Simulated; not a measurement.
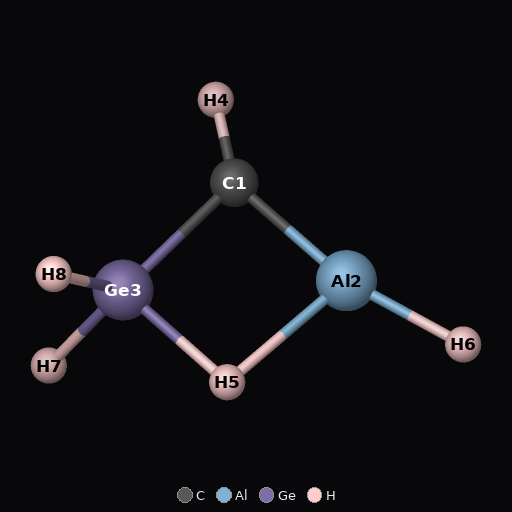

Numbered structure. The computed structure is the end point of a PBE0-D4/def2-TZVP optimisation. No frequency run is at hand to confirm it as a minimum.

Which atoms are bonded, and how long are the bonds?

| bond | length (Å) |
| --- | --- |
| C1–Al2 | 1.794 |
| C1–Ge3 | 1.891 |
| C1–H4 | 1.079 |
| Al2–H5 | 1.904 |
| Al2–H6 | 1.571 |
| Ge3–H5 | 1.677 |
| Ge3–H7 | 1.550 |
| Ge3–H8 | 1.550 |

Cost: the PBE0-D4/def2-TZVP run behind this (8 atoms in its input) took 28 s of wall time on 2 threads of Intel Xeon Platinum 8259CL. The host was shared, and the program was a development build.
